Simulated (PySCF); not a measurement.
# C₅H₁₀O: geometry relaxation (part 2 of 2)

Continued. System: C₅H₁₀O, SMILES C=COC(C)C. Method: PBE0-D3(BJ)/def2-SVP geometry optimisation from a GFN2-xTB Hessian, gas phase (PySCF 2.14.0). 

Geometry of the input (Å):
```
C  1.9592  -0.6800  -0.1543
C  1.3772  -0.1373  -1.2123
O  0.1424  0.3711  -1.4146
C  -0.6463  0.9464  -0.3783
C  -0.0283  2.2158  0.2082
C  -1.0454  -0.0625  0.6988
H  2.9748  -1.0207  -0.2340
H  1.4916  -0.8127  0.8027
H  1.9279  -0.0429  -2.1420
H  -1.5545  1.2339  -0.9264
H  0.8387  1.9948  0.8224
H  0.2790  2.8804  -0.5958
H  -0.7677  2.7252  0.8205
H  -1.4330  -0.9646  0.2317
H  -1.8219  0.3691  1.3249
H  -0.2036  -0.3347  1.3273
```

**Trajectory as extended XYZ, continued**
```
16
Properties=species:S:1:pos:R:3:forces:R:3 step=9 energy=-7380.58203
C     2.0369   -0.4393   -0.1320   -0.0930   0.0150   0.0230
C     1.3333   -0.1900   -1.2465    0.0700   0.0210   0.0040
O     0.1269    0.3696   -1.4235    0.0530  -0.0150  -0.0250
C    -0.6432    0.9361   -0.3654   -0.0030  -0.0110   0.0100
C     0.0423    2.1339    0.2735    0.0030   0.0060  -0.0270
C    -1.1370   -0.1051    0.6274   -0.0160   0.0270   0.0180
H     3.0182   -0.9024   -0.2456   -0.0100  -0.0120   0.0210
H     1.6950   -0.2224    0.8854    0.0720  -0.0080  -0.2140
H     1.7523   -0.4565   -2.2299   -0.0780   0.0300   0.1910
H    -1.5254    1.3134   -0.9073    0.0060  -0.0050   0.0020
H     0.9229    1.8530    0.8672   -0.0130  -0.0020  -0.0040
H     0.3666    2.8420   -0.5040   -0.0090  -0.0100   0.0250
H    -0.6664    2.6519    0.9370    0.0070   0.0000  -0.0020
H    -1.5565   -0.9697    0.0929   -0.0040   0.0010   0.0060
H    -1.9314    0.3317    1.2527    0.0210  -0.0140  -0.0240
H    -0.3445   -0.4651    1.2967   -0.0060  -0.0220  -0.0030
16
Properties=species:S:1:pos:R:3:forces:R:3 step=10 energy=-7380.58428
C     2.0410   -0.4375   -0.1319   -0.0280   0.0020   0.0890
C     1.3348   -0.1921   -1.2425   -0.0020   0.0340  -0.0570
O     0.1310    0.3712   -1.4224    0.0340   0.0050  -0.0080
C    -0.6421    0.9368   -0.3660   -0.0060  -0.0250   0.0140
C     0.0385    2.1361    0.2747    0.0080  -0.0010  -0.0270
C    -1.1367   -0.1063    0.6244   -0.0050  -0.0040   0.0090
H     3.0184   -0.9086   -0.2430    0.0010  -0.0130   0.0060
H     1.7057   -0.2076    0.8819    0.0430   0.0030  -0.1140
H     1.7479   -0.4686   -2.2219   -0.0360   0.0060   0.0830
H    -1.5236    1.3127   -0.9094   -0.0010  -0.0020   0.0000
H     0.9189    1.8583    0.8696   -0.0020  -0.0070   0.0030
H     0.3615    2.8454   -0.5019   -0.0040  -0.0030   0.0190
H    -0.6727    2.6514    0.9375    0.0030   0.0030  -0.0020
H    -1.5767   -0.9598    0.0873    0.0060   0.0170   0.0150
H    -1.9160    0.3364    1.2640    0.0150  -0.0150  -0.0150
H    -0.3398   -0.4866    1.2784   -0.0250   0.0000  -0.0140
16
Properties=species:S:1:pos:R:3:forces:R:3 step=11 energy=-7380.58546
C     2.0498   -0.4150   -0.1312    0.0470  -0.0460   0.0830
C     1.3316   -0.1971   -1.2392    0.0150  -0.0140  -0.0930
O     0.1360    0.3794   -1.4235   -0.0150  -0.0040  -0.0090
C    -0.6413    0.9374   -0.3662    0.0130   0.0150  -0.0070
C     0.0377    2.1334    0.2819    0.0060   0.0160   0.0240
C    -1.1389   -0.1125    0.6147    0.0030  -0.0380   0.0240
H     3.0149   -0.9161   -0.2400   -0.0630   0.0410   0.0270
H     1.7340   -0.1366    0.8758    0.0470  -0.0180  -0.0800
H     1.7253   -0.5190   -2.2124   -0.0310   0.0230   0.0710
H    -1.5212    1.3166   -0.9097   -0.0040   0.0030  -0.0020
H     0.9105    1.8517    0.8869   -0.0210   0.0090  -0.0090
H     0.3723    2.8425   -0.4898   -0.0050  -0.0110   0.0110
H    -0.6776    2.6526    0.9378    0.0080  -0.0070  -0.0080
H    -1.6044   -0.9486    0.0709    0.0150   0.0260   0.0170
H    -1.8999    0.3337    1.2740    0.0230  -0.0170  -0.0180
H    -0.3386   -0.5213    1.2485   -0.0380   0.0220  -0.0290
16
Properties=species:S:1:pos:R:3:forces:R:3 step=12 energy=-7380.58598
C     2.0483   -0.4166   -0.1338    0.0210  -0.0190   0.0570
C     1.3285   -0.1997   -1.2401   -0.0220   0.0140  -0.0410
O     0.1355    0.3822   -1.4249   -0.0120   0.0000   0.0050
C    -0.6410    0.9392   -0.3664    0.0030   0.0190  -0.0070
C     0.0370    2.1346    0.2845    0.0030   0.0060   0.0150
C    -1.1357   -0.1129    0.6133   -0.0020   0.0360  -0.0080
H     3.0106   -0.9187   -0.2383    0.0050  -0.0060  -0.0060
H     1.7381   -0.1302    0.8692    0.0050   0.0110   0.0290
H     1.7178   -0.5273   -2.2092    0.0080  -0.0100  -0.0450
H    -1.5214    1.3190   -0.9091    0.0010   0.0000  -0.0010
H     0.9035    1.8517    0.8975   -0.0110   0.0040  -0.0060
H     0.3798    2.8415   -0.4852   -0.0030  -0.0060   0.0020
H    -0.6818    2.6570    0.9335    0.0000  -0.0040  -0.0020
H    -1.5924   -0.9509    0.0700   -0.0200  -0.0390  -0.0290
H    -1.9010    0.3260    1.2700   -0.0080   0.0130   0.0070
H    -0.3358   -0.5136    1.2477    0.0320  -0.0200   0.0280
16
Properties=species:S:1:pos:R:3:forces:R:3 step=13 energy=-7380.58605
C     2.0530   -0.4136   -0.1333   -0.0290   0.0050   0.0180
C     1.3279   -0.2053   -1.2394   -0.0050   0.0270   0.0120
O     0.1371    0.3825   -1.4241    0.0150  -0.0040  -0.0020
C    -0.6396    0.9407   -0.3666   -0.0040  -0.0110   0.0020
C     0.0342    2.1364    0.2878    0.0040   0.0020  -0.0030
C    -1.1357   -0.1140    0.6100   -0.0080  -0.0130   0.0030
H     3.0124   -0.9200   -0.2387    0.0210  -0.0190  -0.0070
H     1.7522   -0.1145    0.8700    0.0020   0.0060  -0.0110
H     1.7104   -0.5445   -2.2082    0.0010  -0.0020  -0.0110
H    -1.5193    1.3210   -0.9103    0.0000  -0.0010   0.0000
H     0.8963    1.8561    0.9075    0.0010  -0.0040   0.0000
H     0.3813    2.8421   -0.4809   -0.0010   0.0000   0.0040
H    -0.6900    2.6587    0.9309    0.0020  -0.0010  -0.0030
H    -1.6070   -0.9441    0.0628    0.0090   0.0140   0.0110
H    -1.8905    0.3291    1.2773    0.0080  -0.0080  -0.0050
H    -0.3325   -0.5294    1.2341   -0.0150   0.0090  -0.0090
16
Properties=species:S:1:pos:R:3:forces:R:3 step=14 energy=-7380.58616
C     2.0518   -0.4152   -0.1334    0.0270  -0.0240   0.0250
C     1.3285   -0.2043   -1.2396   -0.0160   0.0090  -0.0340
O     0.1389    0.3857   -1.4244    0.0090  -0.0010  -0.0050
C    -0.6393    0.9414   -0.3667    0.0000  -0.0040   0.0040
C     0.0332    2.1376    0.2883    0.0000   0.0000  -0.0030
C    -1.1341   -0.1137    0.6101    0.0010   0.0100  -0.0060
H     3.0095   -0.9279   -0.2402   -0.0220   0.0140   0.0100
H     1.7510   -0.1141    0.8695    0.0110  -0.0010  -0.0140
H     1.7100   -0.5455   -2.2091   -0.0080   0.0100   0.0180
H    -1.5193    1.3205   -0.9105   -0.0020   0.0010  -0.0020
H     0.8963    1.8572    0.9066    0.0020  -0.0030   0.0010
H     0.3786    2.8445   -0.4800    0.0010   0.0020   0.0020
H    -0.6909    2.6583    0.9326    0.0010   0.0000  -0.0010
H    -1.5985   -0.9469    0.0638   -0.0060  -0.0110  -0.0070
H    -1.8932    0.3265    1.2734   -0.0060   0.0050   0.0030
H    -0.3322   -0.5228    1.2382    0.0090  -0.0050   0.0070
16
Properties=species:S:1:pos:R:3:forces:R:3 step=15 energy=-7380.58617
C     2.0517   -0.4141   -0.1335    0.0000  -0.0020   0.0220
C     1.3283   -0.2025   -1.2398   -0.0010  -0.0050  -0.0110
O     0.1375    0.3840   -1.4247   -0.0070   0.0080   0.0030
C    -0.6401    0.9404   -0.3667    0.0010   0.0050   0.0000
C     0.0349    2.1357    0.2875   -0.0010  -0.0020   0.0000
C    -1.1355   -0.1139    0.6106    0.0000   0.0030  -0.0020
H     3.0103   -0.9236   -0.2391   -0.0010   0.0000  -0.0010
H     1.7503   -0.1141    0.8694    0.0060  -0.0030  -0.0100
H     1.7105   -0.5411   -2.2092    0.0050  -0.0010  -0.0040
H    -1.5200    1.3202   -0.9102    0.0010   0.0010   0.0000
H     0.8974    1.8535    0.9058   -0.0020   0.0020   0.0000
H     0.3818    2.8417   -0.4810    0.0000   0.0000   0.0010
H    -0.6881    2.6584    0.9314   -0.0010   0.0000   0.0020
H    -1.6002   -0.9475    0.0649   -0.0030  -0.0050  -0.0040
H    -1.8948    0.3272    1.2734   -0.0020   0.0020   0.0000
H    -0.3338   -0.5229    1.2396    0.0050  -0.0030   0.0030
```

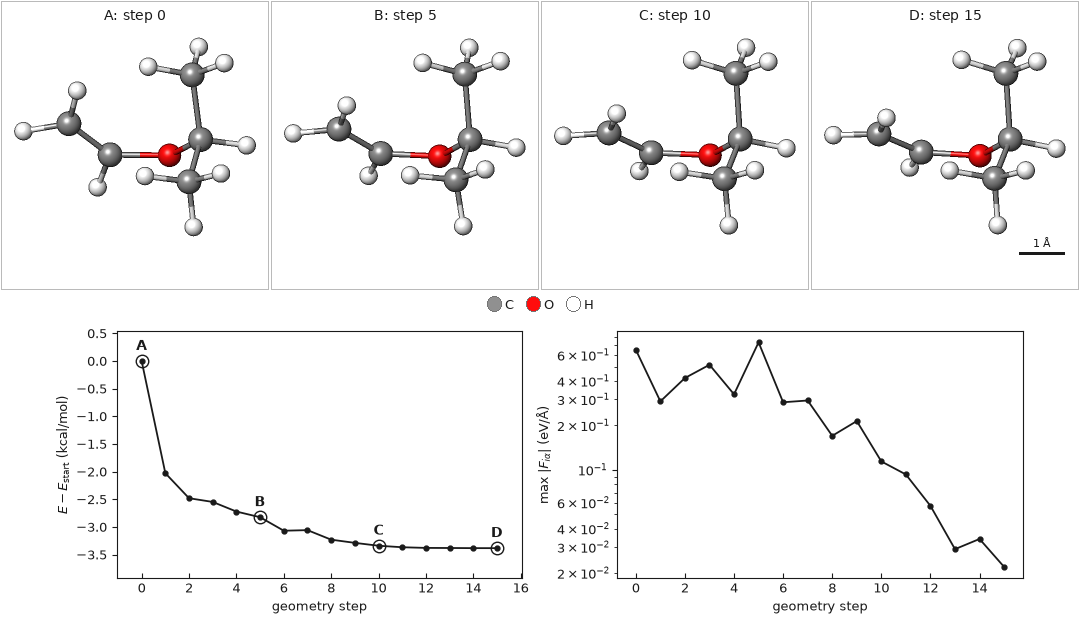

*Frames of the relaxation (ball-and-stick view, seen at a tilt) above the curves, on which the letters mark them (steps are counted from 0).*

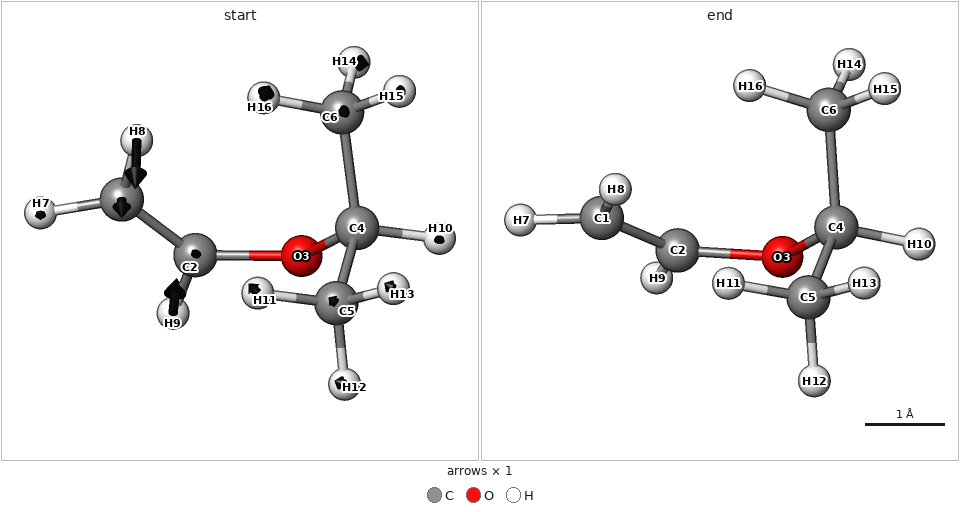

*Before (left) and after (right) the relaxation, at one scale (ball-and-stick view, seen at a tilt). The black arrows give the displacements, at true length.*

The energy falls by 3.38 kcal/mol in 15 geometry steps. Largest force component: 0.65 eV/Å at the start, 0.022 eV/Å at the end. The atom that moves furthest after the best rigid fit is H8 (0.75 Å). Largest moves by element: H 0.75 Å, C 0.28 Å, O 0.02 Å. Among the contacts that change: C1–H7 1.074 → 1.091 Å, C1–C2 1.324 → 1.339 Å, C5–H11 1.085 → 1.098 Å, C2–H9 1.085 → 1.096 Å. (Atoms are counted from 1 in the order of the input.)

**Results in brief**

```csv
quantity,value
outcome,converged
total energy,−271.231541 hartree
hardware,"1 CPU thread, shared host"
wall time,88 s
peak memory,0.57 GiB
```

Hardware used: one thread of Arm Neoverse V2. The machine was shared with other jobs.
